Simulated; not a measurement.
# CsBe2Se4: what a guessed cell relaxes into, part 2 of 3

Aim: relax a trial structure of CsBe2Se4 and see where it ends.

DFT PBE, scalar-relativistic, plane waves, PAW. The steps go on from the part before.

## (3) Coarse relaxation

File input.yaml:

```yaml
crystal:
  lattice:
    - [6.08942135, 0.0, 0.0]
    - [-3.04471067, 5.27359358, 0.0]
    - [0.0, 0.0, 6.32299449]
  atoms:
    - { symbol: Cs, position: [0.0, 0.0, 0.0] }
    - { symbol: Be, position: [0.33333333, 0.66666667, 0.5] }
    - { symbol: Be, position: [0.66666667, 0.33333333, 0.5] }
    - { symbol: Se, position: [0.33333333, 0.66666667, 0.17934915] }
    - { symbol: Se, position: [0.66666667, 0.33333333, 0.17934915] }
    - { symbol: Se, position: [0.66666667, 0.33333333, 0.82065085] }
    - { symbol: Se, position: [0.33333333, 0.66666667, 0.82065085] }
basis:
  ecutwfc: 420
kpoints:
  mp_grid: { grid: [3, 3, 4] }
hamiltonian:
  xc: pbe
scf:
  occupations: { method: gaussian, width: 0.1 }
  lower_state_search: "off"
output:
  forces: true
  stress: true
  eigenvalues: true
relax:
  adjacent_minimum: "off"
  f_tol: 0.04
  max_steps: 70
  cell: { stress_tol: 0.4 }
```

Run with:

```
$ dft run input.yaml --threads 1 --pin off --max-ram 2048MiB --backend cpu --events-out ev --progress --plain --runs-dir out
```

What it wrote:

```text
Warning: RAYON_NUM_THREADS=1 ignored (pool sized by the plan → 1); use --threads N
Engine: dft, aarch64-unknown-linux-gnu
Pseudopotentials: kind: paw
Pseudopotential: Cs, paw, valence charge 9, recommended cutoff 420 eV (normal), Cs.paw
Pseudopotential: Be, paw, valence charge 2, recommended cutoff 420 eV (normal), Be.paw
Pseudopotential: Se, paw, valence charge 16, recommended cutoff 420 eV (normal), Se.paw
Functional definition: PBE
  parameter kappa = 0.804
  parameter beta = 0.06672455060314922
  exchange = pbe_x(kappa = kappa, mu = beta*pi^2/3)
  correlation = pbe_c(beta = beta)
Crystal: 7 atoms, lattice volume = 203.051 Å³
Basis set: ecut = 420 eV, 3987 PW (Γ), exchange–correlation on 90×90×90 points (8 copies of the dense FFT grid, shifted against one another)
Bands: 47, of which v1, the nominal top of the filled ones, is band 39 counted from 1 (38 counted from 0)
Symmetry: 24 space group operations
Space group: P6/mmm (ITA 191), of the structure as read, at distance tolerance 5.9e-5 Å
k-points: 9 of 36
Non-local potential: Cs, projectors of the file, l = 0: 3, l = 1: 2, l = 2: 2, l = 3: 2
Non-local potential: Be, projectors of the file, l = 0: 2, l = 1: 2, l = 2: 1
Non-local potential: Se, projectors of the file, l = 0: 2, l = 1: 2, l = 2: 3, l = 3: 1
PAW form: soft (Blöchl's): semilocal exchange-correlation on the pseudo side does not see the compensation charge
PAW one-centre angular grid: Cs, 194 points (default); XC on 64 Gauss nodes
PAW one-centre angular grid: Be, 110 points (default); XC on 64 Gauss nodes
PAW one-centre angular grid: Se, 590 points (default); XC on 64 Gauss nodes
Initial density: superposition of atomic densities (neutral atoms: chi_scale 0, normalization atom), corrected by the library's trained network
Initial wavefunctions: pseudopotential atomic-orbital guess
Functional: x = pbe(κ = 0.804, μ = 0.2195149727645171), c = pbe(β = 0.06672455060314922)
SCF iter   1: F=—  HF=-27730.534369 eV  |F-HF|=—  |Δ(HF+E_count)|=         —  Δρ=6.16e-3  dr2=1.29e-1  ethr=1.77e-3  ⟨swp⟩=7.8  Hψ=1752  notcnv=0  defer=3
preconditioner: auto → LDOS  [insulator: Δε(μ)=0.246 eV  Ē_g=9.496 eV  σ=0.100 eV  W_gap=0.91  n_scr=52 (ndim 8)  ℏωp=15.4 eV  f_vac=0.142  D(μ)=1.58/eV (n_scr^D=2)  ε∞_Penn≈3.6  β→1.0]
SCF iter   2: F=—  HF=-27730.501069 eV  |F-HF|=—  |Δ(HF+E_count)|=   3.33e-2  Δρ=2.41e-3  dr2=1.29e-2  ethr=1.67e-4  ⟨swp⟩=2.0  Hψ=707  notcnv=0  defer=22
SCF iter   3: F=—  HF=-27730.497898 eV  |F-HF|=—  |Δ(HF+E_count)|=   3.17e-3  Δρ=7.45e-4  dr2=1.66e-3  ethr=1.68e-5  ⟨swp⟩=2.0  Hψ=569  notcnv=0  defer=22
SCF iter   4: F=—  HF=-27730.497465 eV  |F-HF|=—  |Δ(HF+E_count)|=   4.32e-4  Δρ=1.37e-4  dr2=6.36e-5  ethr=2.15e-6  ⟨swp⟩=2.0  Hψ=563  notcnv=0  defer=22
SCF iter   5: F=—  HF=-27730.497358 eV  |F-HF|=—  |Δ(HF+E_count)|=   1.07e-4  Δρ=2.75e-5  dr2=9.46e-7  ethr=8.26e-8  ⟨swp⟩=2.2  Hψ=629  notcnv=0  defer=22
SCF iter   6: F=-27730.497359 eV  HF=-27730.497359 eV  |F-HF|=6.10e-8  |Δ(HF+E_count)|=   3.28e-7  Δρ=7.52e-6  dr2=9.23e-8  ethr=1.30e-10  ⟨swp⟩=11.3  Hψ=2048  notcnv=0
SCF 1 converged in 6 iterations: F = -27730.497359 eV  dr2 = 9.23e-8
relax step   1: F+E_penalty+E_count = -27730.49735878 eV  Δ(F+E_penalty+E_count) = +0.000e0 eV  max|allowed force component| = 3.249e0 eV/Å  Δτ_max = 0.0000 Å  P = +7.569 GPa  Ω = 203.051 Å³  (6 SCF iters, dr2 threshold 1.00e-7 eV, accepted)
Crystal: 7 atoms, lattice volume = 219.787 Å³
Basis set: ecut = 420 eV, 4289 PW (Γ), exchange–correlation on 90×90×90 points (8 copies of the dense FFT grid, shifted against one another)
Initial density: handed on by an earlier stage of this run
Initial wavefunctions: those handed on with the density
iter 1 solved again at ethr=1.94e-4 eV; its pass at ethr=3.10e-3 eV (dr2=1.49e-1 eV) is discarded
SCF iter   1: F=—  HF=-27731.983067 eV  |F-HF|=—  |Δ(HF+E_count)|=         —  Δρ=7.21e-3  dr2=1.48e-1  ethr=1.94e-4  ⟨swp⟩=2.0  Hψ=2271  notcnv=0
preconditioner: auto → LDOS  [metal: Δε(μ)=0.091 eV  Ē_g=9.246 eV  σ=0.100 eV  W_gap=0.46  n_scr=52 (ndim 8)  ℏωp=14.8 eV  f_vac=0.145  D(μ)=6.51/eV (n_scr^D=52)  β→1.0]
SCF iter   2: F=—  HF=-27731.987586 eV  |F-HF|=—  |Δ(HF+E_count)|=   4.52e-3  Δρ=5.24e-3  dr2=1.24e-1  ethr=1.92e-4  ⟨swp⟩=3.2  Hψ=910  notcnv=0
SCF iter   3: F=—  HF=-27731.954086 eV  |F-HF|=—  |Δ(HF+E_count)|=   3.35e-2  Δρ=7.17e-4  dr2=8.74e-4  ethr=1.62e-4  ⟨swp⟩=2.0  Hψ=694  notcnv=0  defer=17
SCF iter   4: F=—  HF=-27731.954309 eV  |F-HF|=—  |Δ(HF+E_count)|=   2.22e-4  Δρ=1.37e-4  dr2=5.77e-5  ethr=1.14e-6  ⟨swp⟩=2.0  Hψ=750  notcnv=0  defer=17
SCF iter   5: F=—  HF=-27731.954162 eV  |F-HF|=—  |Δ(HF+E_count)|=   1.47e-4  Δρ=6.48e-5  dr2=1.82e-5  ethr=7.49e-8  ⟨swp⟩=2.0  Hψ=750  notcnv=0  defer=17
SCF iter   6: F=—  HF=-27731.954152 eV  |F-HF|=—  |Δ(HF+E_count)|=   9.31e-6  Δρ=2.04e-5  dr2=1.40e-6  ethr=2.36e-8  ⟨swp⟩=2.0  Hψ=750  notcnv=0  defer=17
SCF iter   7: F=-27731.954153 eV  HF=-27731.954153 eV  |F-HF|=3.82e-10  |Δ(HF+E_count)|=   2.72e-7  Δρ=4.52e-6  dr2=6.14e-8  ethr=9.09e-10  ⟨swp⟩=11.3  Hψ=2034  notcnv=0
the search or the solves at the SCF's close seem to have found levels that the self-consistency loop had missed (the run counts 1). By its estimate they hold under 1e-12 electrons; where the run keeps them, the occupations were computed again with them
SCF 2 converged in 7 iterations: F = -27731.954153 eV  dr2 = 6.14e-8
relax step   2: F+E_penalty+E_count = -27731.95415254 eV  Δ(F+E_penalty+E_count) = -1.457e0 eV  max|allowed force component| = 1.633e0 eV/Å  Δτ_max = 0.0693 Å  P = +2.799 GPa  Ω = 219.787 Å³  energy of the carried Pulay correction = -7.146e-4 eV  (7 SCF iters, dr2 threshold 7.00e-7 eV, accepted)
Crystal: 7 atoms, lattice volume = 226.791 Å³
Basis set: ecut = 420 eV, 4469 PW (Γ), exchange–correlation on 90×90×90 points (8 copies of the dense FFT grid, shifted against one another)
iter 1 solved again at ethr=1.75e-4 eV; its pass at ethr=3.10e-3 eV (dr2=1.35e-1 eV) is discarded
SCF iter   1: F=—  HF=-27732.761013 eV  |F-HF|=—  |Δ(HF+E_count)|=         —  Δρ=8.03e-3  dr2=1.27e-1  ethr=1.75e-4  ⟨swp⟩=2.0  Hψ=2325  notcnv=0
preconditioner: auto → LDOS  [insulator: Δε(μ)=0.126 eV  Ē_g=9.073 eV  σ=0.100 eV  W_gap=0.58  n_scr=52 (ndim 8)  ℏωp=14.6 eV  f_vac=0.145  D(μ)=4.75/eV (n_scr^D=22)  ε∞_Penn≈3.6  β→1.0]
SCF iter   2: F=—  HF=-27732.738343 eV  |F-HF|=—  |Δ(HF+E_count)|=   2.27e-2  Δρ=3.84e-3  dr2=7.06e-2  ethr=1.65e-4  ⟨swp⟩=4.2  Hψ=1056  notcnv=0
SCF iter   3: F=—  HF=-27732.720323 eV  |F-HF|=—  |Δ(HF+E_count)|=   1.80e-2  Δρ=8.33e-4  dr2=1.53e-3  ethr=9.17e-5  ⟨swp⟩=2.0  Hψ=688  notcnv=0  defer=6
SCF iter   4: F=—  HF=-27732.720218 eV  |F-HF|=—  |Δ(HF+E_count)|=   1.05e-4  Δρ=1.34e-4  dr2=4.92e-5  ethr=1.98e-6  ⟨swp⟩=2.0  Hψ=558  notcnv=0  defer=6
SCF iter   5: F=—  HF=-27732.720082 eV  |F-HF|=—  |Δ(HF+E_count)|=   1.36e-4  Δρ=3.67e-5  dr2=1.97e-6  ethr=6.39e-8  ⟨swp⟩=2.0  Hψ=748  notcnv=0  defer=6
SCF iter   6: F=-27732.720074 eV  HF=-27732.720074 eV  |F-HF|=1.24e-7  |Δ(HF+E_count)|=   8.07e-6  Δρ=1.57e-5  dr2=2.87e-7  ethr=9.09e-10  ⟨swp⟩=11.3  Hψ=2431  notcnv=0
SCF 3 converged in 6 iterations: F = -27732.720074 eV  dr2 = 2.87e-7
relax step   3: F+E_penalty+E_count = -27732.72007411 eV  Δ(F+E_penalty+E_count) = -7.659e-1 eV  max|allowed force component| = 1.350e0 eV/Å  Δτ_max = 0.0710 Å  P = +1.243 GPa  Ω = 226.791 Å³  energy of the carried Pulay correction = -9.972e-4 eV  (6 SCF iters, dr2 threshold 7.00e-7 eV, accepted)
[... from here on, the SCF cycles and remarks between the steps are left out ...]
relax step   4: F+E_penalty+E_count = -27733.47526172 eV  Δ(F+E_penalty+E_count) = -7.552e-1 eV  max|allowed force component| = 3.221e-1 eV/Å  Δτ_max = 0.1259 Å  P = +0.560 GPa  Ω = 230.421 Å³  energy of the carried Pulay correction = -1.140e-3 eV  (6 SCF iters, dr2 threshold 7.00e-7 eV, accepted)
relax step   5: F+E_penalty+E_count = -27733.76429828 eV  Δ(F+E_penalty+E_count) = -2.890e-1 eV  max|allowed force component| = 1.940e-1 eV/Å  Δτ_max = 0.0670 Å  P = -0.099 GPa  Ω = 230.749 Å³  energy of the carried Pulay correction = -1.153e-3 eV  (6 SCF iters, dr2 threshold 7.00e-7 eV, accepted)
relax step   6: F+E_penalty+E_count = -27733.90346559 eV  Δ(F+E_penalty+E_count) = -1.392e-1 eV  max|allowed force component| = 1.463e-1 eV/Å  Δτ_max = 0.0740 Å  P = +0.356 GPa  Ω = 225.998 Å³  energy of the carried Pulay correction = -9.656e-4 eV  (6 SCF iters, dr2 threshold 7.00e-7 eV, accepted)
relax step   7: F+E_penalty+E_count = -27733.93638056 eV  Δ(F+E_penalty+E_count) = -3.291e-2 eV  max|allowed force component| = 1.030e-1 eV/Å  Δτ_max = 0.0290 Å  P = -0.051 GPa  Ω = 223.379 Å³  energy of the carried Pulay correction = -8.606e-4 eV  (6 SCF iters, dr2 threshold 7.00e-7 eV, accepted)
relax step   8: F+E_penalty+E_count = -27733.93823471 eV  Δ(F+E_penalty+E_count) = -1.854e-3 eV  max|allowed force component| = 1.824e-2 eV/Å  Δτ_max = 0.0099 Å  P = -0.006 GPa  Ω = 224.413 Å³  energy of the carried Pulay correction = -9.023e-4 eV  (5 SCF iters, dr2 threshold 6.63e-7 eV, accepted)
relax step   9: F+E_penalty+E_count = -27733.99233947 eV  Δ(F+E_penalty+E_count) = -5.410e-2 eV  max|allowed force component| = 2.644e-2 eV/Å  Δτ_max = 0.0000 Å  P = +0.315 GPa  Ω = 224.413 Å³  stress off target by 7.35e-1 GPa  SCF on the basis re-selected at this cell (its energy is not comparable with the rows above)  (7 SCF iters)
relax step  10: F+E_penalty+E_count = -27734.00979676 eV  Δ(F+E_penalty+E_count) = -1.746e-2 eV  max|allowed force component| = 2.130e-2 eV/Å  Δτ_max = 0.0304 Å  P = +0.086 GPa  Ω = 228.200 Å³  energy of the carried Pulay correction = -1.359e-4 eV  (5 SCF iters, dr2 threshold 7.00e-7 eV, accepted)
relax step  11: F+E_penalty+E_count = -27734.01386706 eV  Δ(F+E_penalty+E_count) = -4.070e-3 eV  max|allowed force component| = 1.280e-2 eV/Å  Δτ_max = 0.0236 Å  P = +0.049 GPa  Ω = 230.087 Å³  energy of the carried Pulay correction = -2.053e-4 eV  (8 SCF iters, accepted)
Basis set: ecut = 420 eV, 4527 PW (Γ), exchange–correlation on 80×80×120 points (8 copies of the dense FFT grid, shifted against one another)
iter 1 solved again at ethr=7.23e-6 eV; its pass at ethr=3.10e-3 eV (dr2=5.57e-3 eV) is discarded
SCF iter   1: F=—  HF=-27733.996640 eV  |F-HF|=—  |Δ(HF+E_count)|=         —  Δρ=4.58e-4  dr2=1.21e-5  ethr=7.23e-6  ⟨swp⟩=2.1  Hψ=2572  notcnv=0
eigensolver tolerance schedule: the retry pair's looser diagonalisation over-reported the residual by 458.79 of it (diagonalisation noise at an unbounded share of the residual, at the tolerance the schedule requests for it); recorded, not acted on — ethr = c·dr2/N_el stays at c = 1.0e-1
preconditioner: auto → LDOS  [metal: Δε(μ)=0.015 eV  Ē_g=9.137 eV  σ=0.100 eV  W_gap=0.08  n_scr=42 (ndim 8)  ℏωp=14.5 eV  f_vac=0.149  D(μ)=9.16/eV (n_scr^D=84)  β→1.0]
SCF iter   2: F=—  HF=-27734.014060 eV  |F-HF|=—  |Δ(HF+E_count)|=   1.74e-2  Δρ=1.84e-5  dr2=1.46e-6  ethr=1.57e-8  ⟨swp⟩=3.0  Hψ=795  notcnv=0
SCF iter   3: F=—  HF=-27734.014080 eV  |F-HF|=—  |Δ(HF+E_count)|=   2.05e-5  Δρ=7.13e-6  dr2=1.92e-7  ethr=1.90e-9  ⟨swp⟩=2.0  Hψ=594  notcnv=0
SCF iter   4: F=—  HF=-27734.014081 eV  |F-HF|=—  |Δ(HF+E_count)|=   1.24e-6  Δρ=3.40e-6  dr2=4.68e-8  ethr=2.50e-10  ⟨swp⟩=2.7  Hψ=788  notcnv=0
SCF iter   5: F=—  HF=-27734.014081 eV  |F-HF|=—  |Δ(HF+E_count)|=   1.74e-8  Δρ=1.08e-6  dr2=5.53e-9  ethr=6.08e-11  ⟨swp⟩=3.0  Hψ=786  notcnv=0
SCF iter   6: F=-27734.014081 eV  HF=-27734.014081 eV  |F-HF|=5.82e-10  |Δ(HF+E_count)|=   2.04e-9  Δρ=4.04e-7  dr2=7.93e-10  ethr=5.82e-12  ⟨swp⟩=5.9  Hψ=1547  notcnv=0
SCF 12 converged in 6 iterations: F = -27734.014081 eV  dr2 = 7.93e-10
relax step  12: F+E_penalty+E_count = -27734.01408150 eV  Δ(F+E_penalty+E_count) = -2.144e-4 eV  max|allowed force component| = 1.288e-2 eV/Å  Δτ_max = 0.0000 Å  P = +0.049 GPa  Ω = 230.087 Å³  stress off target by 1.09e-1 GPa  SCF on the basis re-selected at this cell (its energy is not comparable with the rows above)  (6 SCF iters)
basis re-selected at this cell: Δ(F+E_penalty+E_count) = -2.144e-4 eV, ΔP = -0.000 GPa vs the last step (what re-selecting the basis moved, of the pressure what is left beyond the Pulay correction that the steps carried, after the strain that the cell walked since its last selection, with what the two solves' SCF thresholds leave and, on support functions, any second-order correction that the steps lacked; it is no measure of the basis error at this ecutwfc). The dense FFT grid was sized anew with the basis: this SCF ran on 40×40×60 points, the steps before it on 40×40×54, so part of this shift can come from that change (see relax.cell in the input reference). This SCF's stress stands 1.09e-1 GPa from its target on what of the cell is left free (relax.cell.stress_tol is 4.00e-1 GPa) and its largest allowed force component is 1.29e-2 eV/Å (relax.f_tol is 4.00e-2 eV/Å): within both
SCF converged after 6 iterations
Free energy (F): -27734.014081 eV
Harris-Foulkes:  -27734.014081 eV  (|F-HF|=5.82e-10)
Internal energy: -27733.968254 eV  (E = F + TS)
E sigma→0 (E₀):  -27733.991168 eV
Entropy (-TS):   -0.045827 eV (-6.547 meV/atom)
Fermi energy:    3.703275 eV
--- Per-component energies (eV) ---
  E_band       = -1835.315042
  E_kinetic    = 647.557117
  E_local      = -12435.258769  (includes V_loc(G=0)·N_el)
  E_nonlocal   = -2341.696431
  E_hartree    = 5997.633858
  E_xc         = -625.151317
  E_vxc        = -553.025335  (∫ρ·V_xc dr)
  E_paw        = -12831.082543  (= ΣΔE_a)
  E_vpaw       = 851.840896  (= ΣTr[D̂ρ^β])
  E_aug_tail   = -0.002410  (compensation charges beyond the density's cutoff)
  E_ewald      = -6145.967760
  E_smearing   = -0.045827  (= −TS)
  E_closure    = 0.000000  (closes the sum)
  Σ components = -27734.014081   (vs F -27734.014081, Δ=0.00e0)
--- Forces (eV/Å), atoms counted from 1 ---
  atom   1  Cs     0.00000000    -0.00000000     0.00000000
  atom   2  Be    -0.00000000    -0.00000000     0.00000000
  atom   3  Be     0.00000000     0.00000000     0.00000000
  atom   4  Se     0.00000000    -0.00000000    -0.01288235
  atom   5  Se    -0.00000000     0.00000000    -0.01288235
  atom   6  Se    -0.00000000     0.00000000     0.01288235
  atom   7  Se     0.00000000    -0.00000000     0.01288235
  max |Σ_I F_I| component: 4.51e-17 eV/Å
--- Stress (GPa, compression-positive) ---
        0.019582      -0.000000       0.000000
       -0.000000       0.019582       0.000000
        0.000000       0.000000       0.108508
  P = ⅓ Tr σ = 0.0492 GPa (0.492 kbar)
--- Band table (eV; the first three rows and the last of 9) ---
  k-point 0: bands = ["-43.4080", "-43.4080", "-43.4080", "-43.4080", "-43.4063", "-43.4063", "-43.4063", "-43.4063", "-43.3643", "-43.3643", "-43.3643", "-43.3643", "-43.3636", "-43.3636", "-43.3636", "-43.3636", "-43.3609", "-43.3603", "-43.3592", "-43.3586", "-17.5001", "-9.1911", "-9.0767", "-7.8487", "-7.8020", "-4.3378", "-4.3378", "-4.2780", "-0.8442", "0.6533", "0.6533", "0.7605", "1.0282", "1.3228", "1.3228", "1.7844", "3.1510", "3.1510", "3.5301", "3.5301", "5.9207", "6.2638", "6.2638", "7.9617", "8.9892", "8.9892", "9.9358"]
  k-point 1: bands = ["-43.4080", "-43.4080", "-43.4080", "-43.4080", "-43.4063", "-43.4063", "-43.4063", "-43.4063", "-43.3643", "-43.3643", "-43.3643", "-43.3643", "-43.3636", "-43.3636", "-43.3636", "-43.3636", "-43.3609", "-43.3603", "-43.3592", "-43.3586", "-17.5001", "-9.1830", "-9.0855", "-7.8436", "-7.8073", "-4.3377", "-4.3377", "-4.2817", "-0.6906", "0.4970", "0.6929", "0.6929", "1.1231", "1.2608", "1.2608", "1.6613", "3.0742", "3.0742", "3.6284", "3.6284", "6.4180", "6.4579", "6.4579", "8.0572", "8.8144", "8.8144", "9.2873"]
  k-point 2: bands = ["-43.4080", "-43.4080", "-43.4080", "-43.4080", "-43.4063", "-43.4063", "-43.4063", "-43.4063", "-43.3643", "-43.3643", "-43.3643", "-43.3643", "-43.3636", "-43.3636", "-43.3636", "-43.3636", "-43.3609", "-43.3603", "-43.3592", "-43.3586", "-17.5001", "-9.1731", "-9.0961", "-7.8362", "-7.8150", "-4.3376", "-4.3376", "-4.2853", "-0.4383", "0.1451", "0.7424", "0.7424", "1.1895", "1.1895", "1.3216", "1.4351", "3.0181", "3.0181", "3.7066", "3.7066", "6.7024", "6.7024", "7.2424", "8.0548", "8.4874", "8.6702", "8.6702"]
  k-point 8: bands = ["-43.4088", "-43.4088", "-43.4072", "-43.4072", "-43.4072", "-43.4072", "-43.4056", "-43.4056", "-43.3644", "-43.3643", "-43.3640", "-43.3640", "-43.3639", "-43.3639", "-43.3635", "-43.3635", "-43.3600", "-43.3600", "-43.3594", "-43.3594", "-17.4953", "-8.5535", "-8.5535", "-8.5444", "-8.5444", "-4.3718", "-4.3718", "-4.3510", "0.2491", "0.2611", "0.2611", "0.6413", "0.8266", "0.8266", "1.9981", "1.9981", "2.6005", "2.6005", "4.3292", "4.7342", "5.9523", "7.5487", "7.5487", "8.7514", "8.9979", "9.0683", "9.3282"]
--- Relaxed structure (10 steps of the walk, 10 accepted, 2 SCFs on fresh bases) ---
  F+E_penalty+E_count = -27734.01408150 eV   max|allowed force component| = 1.288e-2 eV/Å   (the final SCF, on the basis selected at the relaxed cell)
  cell:  # Å, volume = 230.0870 Å³
    - [5.64561963022761, -2.676362475920261e-9, 0.0]
    - [-2.8228098127960064, 4.8892500212194, 0.0]
    - [0.0, 0.0, 8.335627737071036]
  atoms:
    - { symbol: Cs, position: [-9.960531829793637e-35, 3.8748427682774906e-35, 9.406339600030546e-19] }
    - { symbol: Be, position: [0.33333333333333337, 0.6666666666666667, 0.49999999999999994] }
    - { symbol: Be, position: [0.6666666666666667, 0.33333333333333337, 0.49999999999999994] }
    - { symbol: Se, position: [0.33333333333333337, 0.6666666666666667, 0.2584424451141806] }
    - { symbol: Se, position: [0.6666666666666667, 0.33333333333333337, 0.2584424451141806] }
    - { symbol: Se, position: [0.6666666666666667, 0.33333333333333337, 0.7415575548858192] }
    - { symbol: Se, position: [0.33333333333333337, 0.6666666666666667, 0.7415575548858192] }
```

Wall time 1.7 min (1 thread of Arm Neoverse V1, shared host); peak memory 0.5 GiB.

Step by step:

```csv
step,energy from step 1 (eV/cell),largest force component (eV/Å),pressure (GPa),volume (Å³)
1,0.0000,3.2493,7.57,203.05
2,-1.4568,1.6328,2.80,219.79
3,-2.2227,1.3504,1.24,226.79
4,-2.9779,0.3221,0.56,230.42
5,-3.2669,0.1940,-0.10,230.75
6,-3.4061,0.1463,0.36,226.00
7,-3.4390,0.1030,-0.05,223.38
8,-3.4409,0.0182,-0.01,224.41
9,-3.4950,0.0264,0.31,224.41
10,-3.5124,0.0213,0.09,228.20
11,-3.5165,0.0128,0.05,230.09
12,-3.5167,0.0129,0.05,230.09
```

Step 1 is the start. Steps 9, 12 each repeat the geometry before them on a plane-wave basis chosen anew, so the energy can jump there without any move.

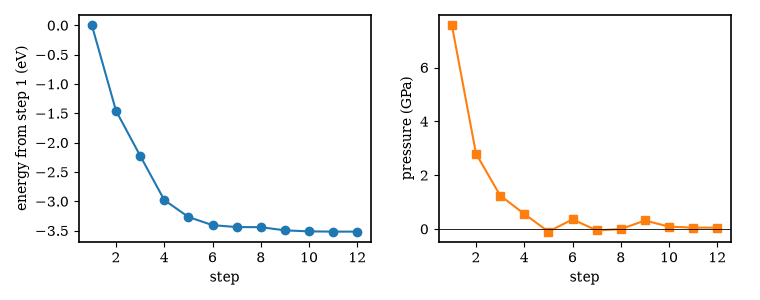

Energy and pressure along the relaxation.

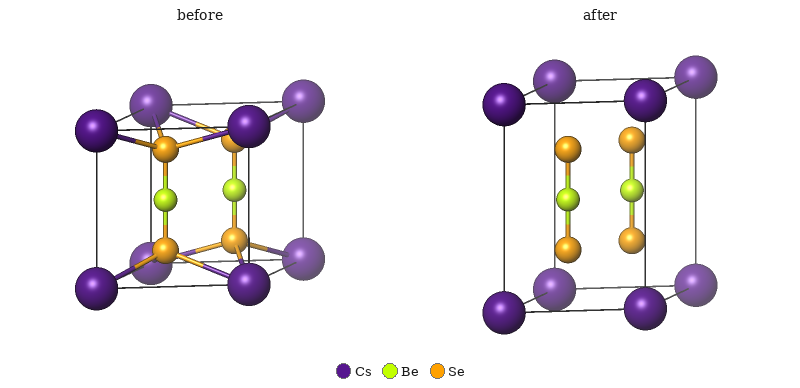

Before and after, at one scale.

|  | before | after | change |
| --- | --- | --- | --- |
| a (Å) | 6.089 | 5.646 | -7.3 % |
| b (Å) | 6.089 | 5.646 | -7.3 % |
| c (Å) | 6.323 | 8.336 | +31.8 % |
| volume (Å³/atom) | 29.01 | 32.87 | +13.3 % |
| shortest distance (Å) | 2.027 | 2.014 | -0.7 % |
| space group (0.01 Å) | P6/mmm | P6/mmm | same |

The run keeps the 24 symmetry operations of the start, so it could not have lowered the symmetry.

(Continued in part 3 of 3.)
